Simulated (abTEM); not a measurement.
# Rocking curve of the 100 reflection of Si₃N₄

Si₃N₄, hexagonal, space group P6₃/m (No. 176), with a = 7.684 Å and c = 2.937 Å. A beam of 200 keV electrons is tilted in steps through the Bragg condition of 100 (1.0 on the axis, a tilt of 1.88 mrad), in a multislice simulation (abTEM) with the atoms at rest. It is also turned 55 mrad off the zone axis [001], so that at the Bragg condition 71 % or more of the intensity stays in the row of reflections through the direct beam and 100.

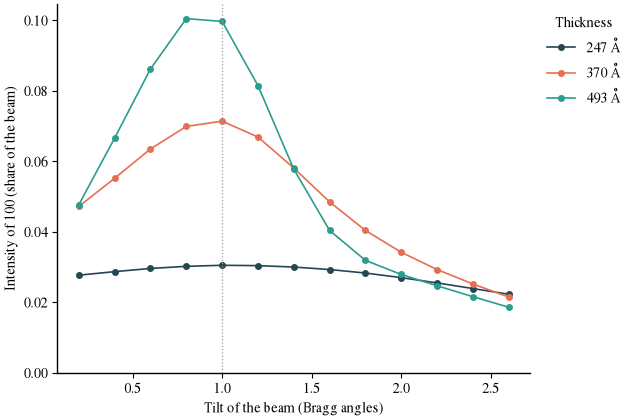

Behind 247 Å the curve is a single broad hump of 3.0 %. Behind 493 Å the highest value shown is 10 %, at 0.8 and 1.0 Bragg angles. With only the direct and one diffracted beam the curve would be the same on both sides of 1.0. Here it is 6.7 % at 0.4 and 4.0 % at 1.6, so other beams take part. The potential includes the change by bonding. With free atoms alone the curve for 493 Å would differ by up to 22 % of its highest value; such differences let electron diffraction measure bonding.

Cost of the run (abTEM, rocking curves, Si3N4): 86 s of wall time on 1 thread of Intel Xeon Platinum 8259CL at 2.50GHz (Skylake/Cascade Lake), shared host.
